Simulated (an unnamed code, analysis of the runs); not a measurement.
# linear Re chain: one bond drawn out, part 3 of 4

How fast does the current decay across a gap in a linear Re chain?

unnamed code; DFT PBEsol, plane waves, PAW; relaxation of a chain's period (the session's first sound run).

So far, conductance of the junction (G₀): step 4 (transmission between the leads, stretch of the bond -0.2 Å …) 5.69; step 5 (stretch of the bond 0.3 Å) 5.19.

### 6. Landauer integrals

This step: Landauer integrals over the computed T(E), interpolated linearly between its energies (analysis of the runs above).

Conductance and thermopower are moments of T(E) over the thermal window; sliding the window along E stands for a gate that leaves T(E) rigid.

Numbers from this step:

```
conductance at 300 K, interpolated from T(E) : 5.192 G₀
thermopower at 300 K                         : -1.080 μV/K
Lorenz number over L0                        : 0.9953
```

T(E) held rigid; rough near sharp steps of T(E). The conductance at 300 K by shift of the leads' level:

| shift of the leads' level (eV) | conductance at 300 K (G₀) |
| --- | --- |
| -1.50 | 3.06 |
| -1.25 | 3.25 |
| -1.00 | 4.11 |
| -0.75 | 4.45 |
| -0.50 | 4.53 |
| -0.25 | 4.85 |
| 0.00 | 5.19 |
| 0.25 | 5.20 |
| 0.50 | 4.97 |
| 0.75 | 4.71 |
| 1.00 | 4.11 |
| 1.25 | 3.45 |
| 1.50 | 3.39 |

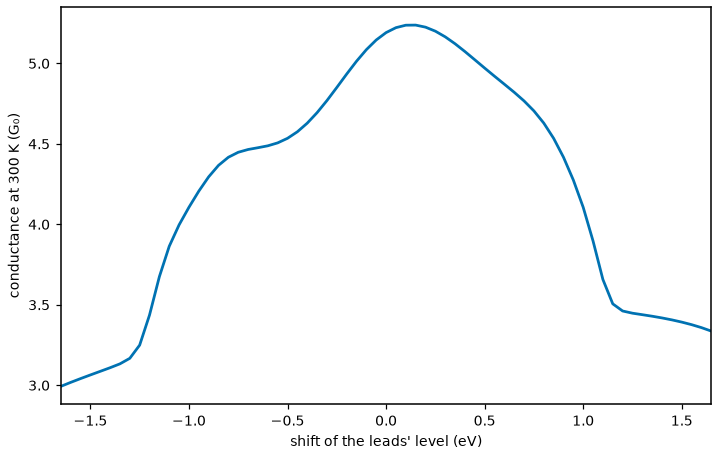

Conductance at 300 K against shift of the leads' level.

T(E) held rigid; rough near sharp steps of T(E). Table of thermopower at 300 K by shift of the leads' level:

| shift of the leads' level (eV) | thermopower at 300 K (μV/K) |
| --- | --- |
| -1.50 | -1.08 |
| -1.25 | -5.94 |
| -1.00 | -3.75 |
| -0.75 | -0.794 |
| -0.50 | -1.11 |
| -0.25 | -2.48 |
| 0.00 | -1.08 |
| 0.25 | 0.846 |
| 0.50 | 1.51 |
| 0.75 | 2.14 |
| 1.00 | 6.69 |
| 1.25 | 0.523 |
| 1.50 | 0.641 |

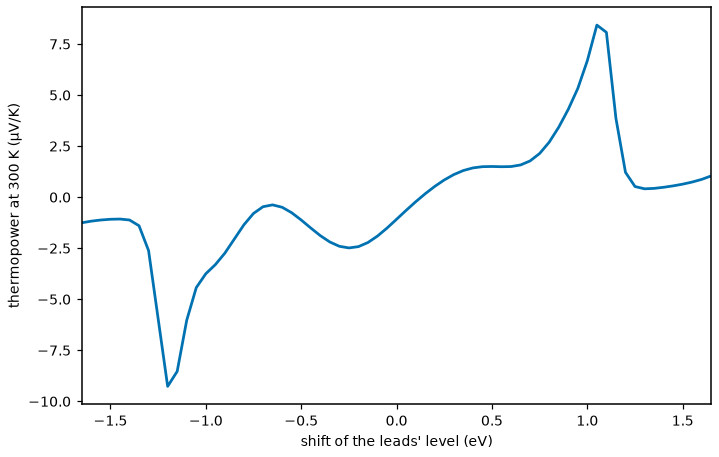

Thermopower at 300 K against shift of the leads' level.

The two levels move by half the bias each and T(E) is held rigid. Current from the zero-bias T(E) against bias:

| bias (V) | current from the zero-bias T(E) (μA) |
| --- | --- |
| 0.000 | 0 |
| 0.100 | 40.2 |
| 0.200 | 80.3 |
| 0.300 | 120 |
| 0.400 | 160 |
| 0.500 | 199 |
| 0.600 | 238 |
| 0.700 | 276 |
| 0.800 | 314 |
| 0.900 | 351 |
| 1.000 | 388 |
| 1.100 | 425 |
| 1.200 | 461 |
| 1.300 | 497 |
| 1.400 | 533 |
| 1.500 | 569 |
| 1.600 | 604 |
| 1.700 | 639 |
| 1.800 | 673 |
| 1.900 | 706 |
| 2.000 | 739 |

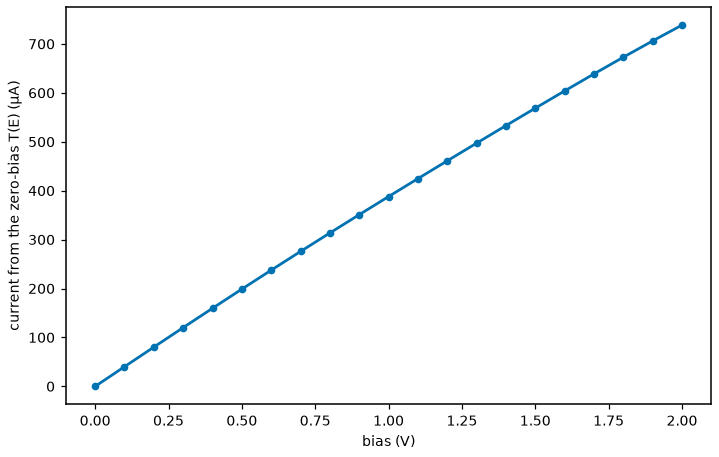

Current from the zero-bias T(E), plotted against bias.

By hand, Mott's formula: S = −(π²k²T/3e) d ln T/dE, and π²k²T/3e = 7.33 μV/K × eV at 300 K. The computed T is 5.12 at -0.075 eV and 5.24 at +0.065 eV, so d ln T/dE ≈ 0.154 per eV and S ≈ -1.13 μV/K, against -1.08 from the integrals.

The thermopower is -1.08 μV/K. The Lorenz ratio is 1.00, where the Wiedemann-Franz law gives 1. Moving the level by up to 0.1 eV either way gives -1.9 to -0.22 μV/K.

### 7. Transmission, stretch of the bond 0.7 Å, k-mesh 1×1×5

This step: DFT PBEsol, plane waves, PAW; transmission of a junction in a chain (unnamed code).

The bond is now opened by 0.7 Å, the other bonds kept.

The cell differs from the one that the last finished run ended in (c 27.030 → 27.430 Å).

Contents of input.yaml:

```yaml
crystal:
  lattice:
    - [7.5, 0.0, 0.0]
    - [0.0, 7.5, 0.0]
    - [0.0, 0.0, 27.4299144808]
  atoms:
    - { symbol: Re, position: [0.5, 0.5, 0.0] }
    - { symbol: Re, position: [0.5, 0.5, 0.081206701] }
    - { symbol: Re, position: [0.5, 0.5, 0.162413403] }
    - { symbol: Re, position: [0.5, 0.5, 0.243620104] }
    - { symbol: Re, position: [0.5, 0.5, 0.324826805] }
    - { symbol: Re, position: [0.5, 0.5, 0.406033507] }
    - { symbol: Re, position: [0.5, 0.5, 0.512759792] }
    - { symbol: Re, position: [0.5, 0.5, 0.593966493] }
    - { symbol: Re, position: [0.5, 0.5, 0.675173195] }
    - { symbol: Re, position: [0.5, 0.5, 0.756379896] }
    - { symbol: Re, position: [0.5, 0.5, 0.837586597] }
    - { symbol: Re, position: [0.5, 0.5, 0.918793299] }
kpoints:
  mp_grid: { grid: [1, 1, 5] }
scf:
  occupations: { method: fermi_dirac, width: 0.05 }
hamiltonian:
  xc: pbesol
output:
  transmission:
    e_range: [-2, 2]
    de: 0.035
    kmesh: [1, 1]
    reduced_basis: true
    leads: [[11, 0]]
  dos: { projected: true, e_range: [-4, 3] }
  write_potential: true
  write_density: true
  volumetric_format: npy
```

Launch:

```
$ dft run input.yaml --threads 4 --pin off --max-ram 8192MiB --backend cpu --events-out ev --progress --plain --runs-dir out
```

Numbers of over 12 decimals in the logs are rounded to 6 here.

What it wrote:

```text
[...]
Crystal: 12 atoms, lattice volume = 1542.933 Å³
Basis set: ecut = 420 eV, 30243 PW (Γ)
Bands: 108, of which v1, the nominal top of the filled ones, is band 90 counted from 1 (89 counted from 0)
Symmetry: 16 space group operations
[...]
k-points: 3 of 5
[...]
basis      : 497 plane waves across, 35 finite elements along
  points     : 1, standing for a mesh of 1 x 1
[...]
filled         : 5.4 meV over the level at which it is neutral
    channels       : 6.000000e0 a spin
[...]
junction   : crystal 0 to crystal 0, -0.42 to 24.79 Å
    transmission   : 2.996013e0 a spin
[...]
conductance    : 4.1235e14 S/m² at 300 K (4.1239e14 on every other energy)
[...]
resistance     : 1.2152e-3 Ω µm² beyond half of each lead's own
[key lines of the parts left out:]
SCF converged after 12 iterations
Free energy (F): -128776.159457 eV
Fermi energy:    -1.713449 eV
```

Elapsed: 35 s, on 4 threads of Arm Neoverse V2, shared host; peak memory 2.5 GiB.

The conductance is 2.99 G₀, with 6 channels a spin open in the lead. The conductance is 0.58 times that of the last run that gave one. The lead's Hamiltonian steps by 14.6 meV, which the program lets pass, though it counts in the error estimate.

### 8. The open system, stretch of the bond 1.2 Å, k-mesh 1×1×5

The bond is now opened by 1.2 Å, the other bonds kept.

The cell differs from the one that the last finished run ended in (c 27.430 → 27.930 Å).

input.yaml, the sections that differ from step 7:

```yaml
crystal:
  lattice:
    - [7.5, 0.0, 0.0]
    - [0.0, 7.5, 0.0]
    - [0.0, 0.0, 27.9299144808]
  atoms:
    - { symbol: Re, position: [0.5, 0.5, 0.0] }
    - { symbol: Re, position: [0.5, 0.5, 0.079752943] }
    - { symbol: Re, position: [0.5, 0.5, 0.159505886] }
    - { symbol: Re, position: [0.5, 0.5, 0.239258829] }
    - { symbol: Re, position: [0.5, 0.5, 0.319011771] }
    - { symbol: Re, position: [0.5, 0.5, 0.398764714] }
    - { symbol: Re, position: [0.5, 0.5, 0.521482343] }
    - { symbol: Re, position: [0.5, 0.5, 0.601235286] }
    - { symbol: Re, position: [0.5, 0.5, 0.680988229] }
    - { symbol: Re, position: [0.5, 0.5, 0.760741171] }
    - { symbol: Re, position: [0.5, 0.5, 0.840494114] }
    - { symbol: Re, position: [0.5, 0.5, 0.920247057] }
# kpoints, scf, hamiltonian, output: as in step 7
```

What it wrote:

```text
[...]
Crystal: 12 atoms, lattice volume = 1571.058 Å³
Basis set: ecut = 420 eV, 30733 PW (Γ)
Bands: 108, of which v1, the nominal top of the filled ones, is band 90 counted from 1 (89 counted from 0)
Symmetry: 16 space group operations
[...]
k-points: 3 of 5
[...]
basis      : 497 plane waves across, 35 finite elements along
  points     : 1, standing for a mesh of 1 x 1
[...]
filled         : 12.9 meV over the level at which it is neutral
    channels       : 6.000000e0 a spin
[...]
junction   : crystal 0 to crystal 0, -0.42 to 25.29 Å
    transmission   : 1.436401e0 a spin
[...]
conductance    : 1.9782e14 S/m² at 300 K (1.9784e14 on every other energy)
[...]
resistance     : 3.8451e-3 Ω µm² beyond half of each lead's own
[key lines of the parts left out:]
SCF converged after 11 iterations
Free energy (F): -128775.409819 eV
Fermi energy:    -1.756028 eV
```

The job ended after 34 s (4 threads; peak memory 2.5 GiB).

The conductance is 1.44 G₀, with 6 channels a spin open in the lead. The conductance is 0.48 times that of the last run that gave one. The lead's Hamiltonian steps by 14.8 meV, which the program lets pass, though it counts in the error estimate.

### 9. Transmission, stretch of the bond 1.8 Å, k-mesh 1×1×5

The bond is now opened by 1.8 Å, the other bonds kept.

The cell differs from the one that the last finished run ended in (c 27.930 → 28.530 Å).

Contents of input.yaml:

```yaml
crystal:
  lattice:
    - [7.5, 0.0, 0.0]
    - [0.0, 7.5, 0.0]
    - [0.0, 0.0, 28.5299144808]
  atoms:
    - { symbol: Re, position: [0.5, 0.5, 0.0] }
    - { symbol: Re, position: [0.5, 0.5, 0.078075694] }
    - { symbol: Re, position: [0.5, 0.5, 0.156151388] }
    - { symbol: Re, position: [0.5, 0.5, 0.234227082] }
    - { symbol: Re, position: [0.5, 0.5, 0.312302776] }
    - { symbol: Re, position: [0.5, 0.5, 0.39037847] }
    - { symbol: Re, position: [0.5, 0.5, 0.531545836] }
    - { symbol: Re, position: [0.5, 0.5, 0.60962153] }
    - { symbol: Re, position: [0.5, 0.5, 0.687697224] }
    - { symbol: Re, position: [0.5, 0.5, 0.765772918] }
    - { symbol: Re, position: [0.5, 0.5, 0.843848612] }
    - { symbol: Re, position: [0.5, 0.5, 0.921924306] }
kpoints:
  mp_grid: { grid: [1, 1, 5] }
scf:
  occupations: { method: fermi_dirac, width: 0.05 }
hamiltonian:
  xc: pbesol
output:
  transmission:
    e_range: [-2, 2]
    de: 0.035
    kmesh: [1, 1]
    reduced_basis: true
    leads: [[11, 0]]
  dos: { projected: true, e_range: [-4, 3] }
  write_potential: true
  write_density: true
  volumetric_format: npy
  elf: true
```

What it wrote:

```text
[...]
Crystal: 12 atoms, lattice volume = 1604.808 Å³
Basis set: ecut = 420 eV, 31391 PW (Γ)
Bands: 108, of which v1, the nominal top of the filled ones, is band 90 counted from 1 (89 counted from 0)
Symmetry: 16 space group operations
[...]
k-points: 3 of 5
[...]
basis      : 497 plane waves across, 36 finite elements along
  points     : 1, standing for a mesh of 1 x 1
[...]
filled         : 21.2 meV over the level at which it is neutral
    channels       : 6.000000e0 a spin
[...]
junction   : crystal 0 to crystal 0, -0.42 to 25.89 Å
    transmission   : 7.272263e-1 a spin
[...]
conductance    : 1.0022e14 S/m² at 300 K (1.0023e14 on every other energy)
[...]
resistance     : 8.7677e-3 Ω µm² beyond half of each lead's own
[key lines of the parts left out:]
SCF converged after 13 iterations
Free energy (F): -128774.926064 eV
Fermi energy:    -1.804927 eV
```

Run time: 43 s. Hardware: 4 threads; peak memory 2.5 GiB.

Transmission, one spin against energy, zero at the Fermi level:

| energy (eV) | transmission, one spin |
| --- | --- |
| -2.000 | 0.281 |
| -1.790 | 0.353 |
| -1.615 | 0.408 |
| -1.405 | 0.472 |
| -1.195 | 0.537 |
| -0.985 | 0.598 |
| -0.810 | 0.639 |
| -0.600 | 0.671 |
| -0.390 | 0.691 |
| -0.215 | 0.705 |
| -0.005 | 0.727 |
| 0.205 | 0.743 |
| 0.415 | 0.754 |
| 0.590 | 0.771 |
| 0.800 | 0.798 |
| 1.010 | 0.824 |
| 1.185 | 0.845 |
| 1.395 | 0.866 |
| 1.605 | 0.883 |
| 1.815 | 0.890 |

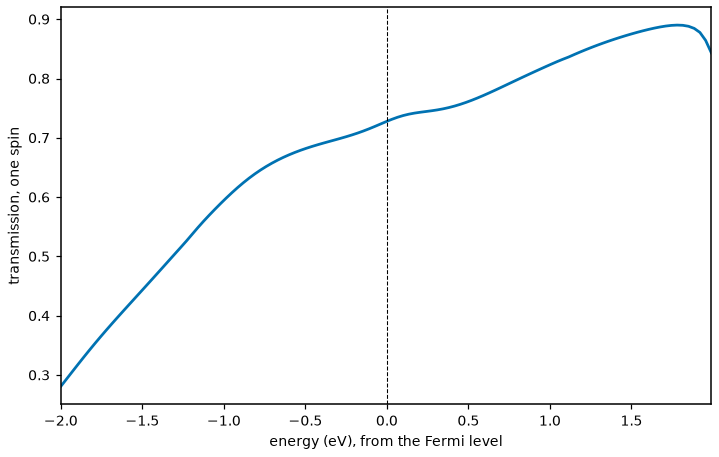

Transmission, one spin, plotted against energy.

The conductance is 0.728 G₀, with 6 channels a spin open in the lead. The conductance is 0.51 times that of the last run that gave one. The lead's Hamiltonian steps by 9.9 meV, which the program lets pass, though it counts in the error estimate.

### 10. Conductance and thermopower from T(E)

This step: Landauer integrals over the computed T(E), interpolated linearly between its energies (analysis of the runs above).

Numbers from this step:

```
conductance at 300 K, interpolated from T(E) : 0.7276 G₀
thermopower at 300 K                         : -1.082 μV/K
Lorenz number over L0                        : 0.9985
```

T(E) held rigid; rough near sharp steps of T(E). The conductance at 300 K by shift of the leads' level:

| shift of the leads' level (eV) | conductance at 300 K (G₀) |
| --- | --- |
| -1.6 | 0.413 |
| -1.4 | 0.474 |
| -1.2 | 0.535 |
| -1.0 | 0.594 |
| -0.8 | 0.640 |
| -0.6 | 0.671 |
| -0.4 | 0.690 |
| -0.2 | 0.706 |
| 0.0 | 0.728 |
| 0.2 | 0.743 |
| 0.4 | 0.753 |
| 0.6 | 0.773 |
| 0.8 | 0.798 |
| 1.0 | 0.823 |
| 1.2 | 0.846 |
| 1.4 | 0.867 |
| 1.6 | 0.882 |

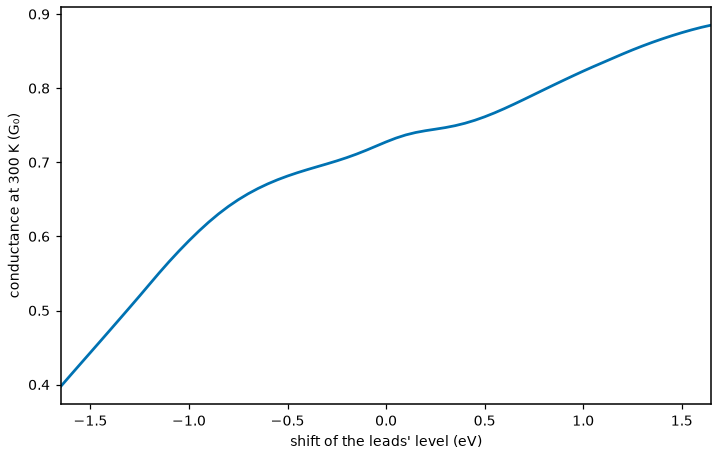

Conductance at 300 K, plotted against shift of the leads' level.

T(E) held rigid; rough near sharp steps of T(E). Table of thermopower at 300 K by shift of the leads' level:

| shift of the leads' level (eV) | thermopower at 300 K (μV/K) |
| --- | --- |
| -1.50 | -5.01 |
| -1.25 | -4.38 |
| -1.00 | -3.28 |
| -0.75 | -1.92 |
| -0.50 | -1.02 |
| -0.25 | -0.874 |
| 0.00 | -1.08 |
| 0.25 | -0.410 |
| 0.50 | -0.962 |
| 0.75 | -1.20 |
| 1.00 | -1.07 |
| 1.25 | -0.923 |
| 1.50 | -0.660 |

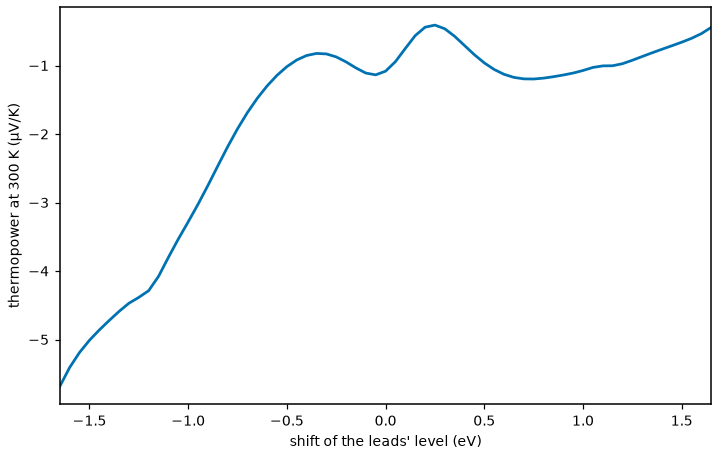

Thermopower at 300 K against shift of the leads' level.

The two levels move by half the bias each and T(E) is held rigid. Table of current from the zero-bias T(E) by bias:

| bias (V) | current from the zero-bias T(E) (μA) |
| --- | --- |
| 0.000 | 0 |
| 0.100 | 5.64 |
| 0.200 | 11.3 |
| 0.300 | 16.9 |
| 0.400 | 22.5 |
| 0.500 | 28.1 |
| 0.600 | 33.7 |
| 0.700 | 39.3 |
| 0.800 | 44.9 |
| 0.900 | 50.5 |
| 1.000 | 56.1 |
| 1.100 | 61.7 |
| 1.200 | 67.3 |
| 1.300 | 72.9 |
| 1.400 | 78.5 |
| 1.500 | 84.0 |
| 1.600 | 89.6 |
| 1.700 | 95.2 |
| 1.800 | 101 |
| 1.900 | 106 |
| 2.000 | 112 |

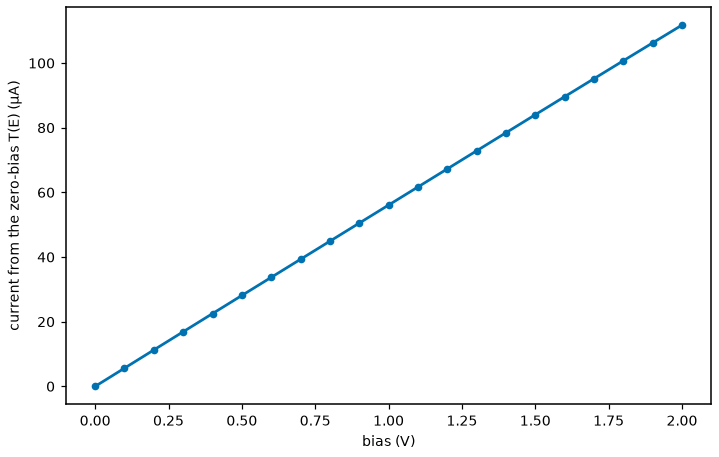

Current from the zero-bias T(E), plotted against bias.

The thermopower is -1.08 μV/K. The Lorenz ratio is 1.00, where the Wiedemann-Franz law gives 1. Moving the level by up to 0.1 eV either way gives -1.1 to -0.75 μV/K.

### 11. Transmission between the leads, stretch of the bond 2.5 Å, k-mesh 1×1×5

This step: DFT PBEsol, plane waves, PAW; transmission of a junction in a chain (unnamed code).

The bond is now opened by 2.5 Å, the other bonds kept.

The cell differs from the one that the last finished run ended in (c 28.530 → 29.230 Å).

Contents of input.yaml:

```yaml
crystal:
  lattice:
    - [7.5, 0.0, 0.0]
    - [0.0, 7.5, 0.0]
    - [0.0, 0.0, 29.2299144808]
  atoms:
    - { symbol: Re, position: [0.5, 0.5, 0.0] }
    - { symbol: Re, position: [0.5, 0.5, 0.076205932] }
    - { symbol: Re, position: [0.5, 0.5, 0.152411864] }
    - { symbol: Re, position: [0.5, 0.5, 0.228617796] }
    - { symbol: Re, position: [0.5, 0.5, 0.304823728] }
    - { symbol: Re, position: [0.5, 0.5, 0.38102966] }
    - { symbol: Re, position: [0.5, 0.5, 0.542764408] }
    - { symbol: Re, position: [0.5, 0.5, 0.61897034] }
    - { symbol: Re, position: [0.5, 0.5, 0.695176272] }
    - { symbol: Re, position: [0.5, 0.5, 0.771382204] }
    - { symbol: Re, position: [0.5, 0.5, 0.847588136] }
    - { symbol: Re, position: [0.5, 0.5, 0.923794068] }
kpoints:
  mp_grid: { grid: [1, 1, 5] }
scf:
  occupations: { method: fermi_dirac, width: 0.05 }
hamiltonian:
  xc: pbesol
output:
  transmission:
    e_range: [-2, 2]
    de: 0.035
    kmesh: [1, 1]
    reduced_basis: true
    leads: [[11, 0]]
  dos: { projected: true, e_range: [-4, 3] }
  write_potential: true
  write_density: true
  volumetric_format: npy
```

What it wrote:

```text
[...]
Crystal: 12 atoms, lattice volume = 1644.183 Å³
Basis set: ecut = 420 eV, 32185 PW (Γ)
Bands: 108, of which v1, the nominal top of the filled ones, is band 90 counted from 1 (89 counted from 0)
Symmetry: 16 space group operations
[...]
k-points: 3 of 5
[...]
basis      : 497 plane waves across, 37 finite elements along
  points     : 1, standing for a mesh of 1 x 1
[...]
filled         : 23.8 meV over the level at which it is neutral
    channels       : 6.000000e0 a spin
[...]
junction   : crystal 0 to crystal 0, -0.42 to 26.59 Å
    transmission   : 2.683659e-1 a spin
[...]
conductance    : 3.7014e13 S/m² at 300 K (3.7020e13 on every other energy)
[...]
resistance     : 2.5807e-2 Ω µm² beyond half of each lead's own
[key lines of the parts left out:]
SCF converged after 13 iterations
Free energy (F): -128774.708144 eV
Fermi energy:    -1.855330 eV
```

The job ended after 44 s (4 threads; peak memory 2.6 GiB; 2.7 min of CPU time).

The conductance is 0.269 G₀, with 6 channels a spin open in the lead. The conductance is 0.37 times that of the last run that gave one. The lead's Hamiltonian steps by 5.7 meV, which the program lets pass, though it counts in the error estimate.

(Continued in part 4 of 4.)

[Logs are printed without paths, hosts, clocks, repeated set-up lines and the standing remarks that a program may print on its own settings, such as how far it seeks lower states.]

[Hosts, paths, dates, database ids (printed as entryN), source tags and the programs' standing remarks are cut or masked in the printed files.]
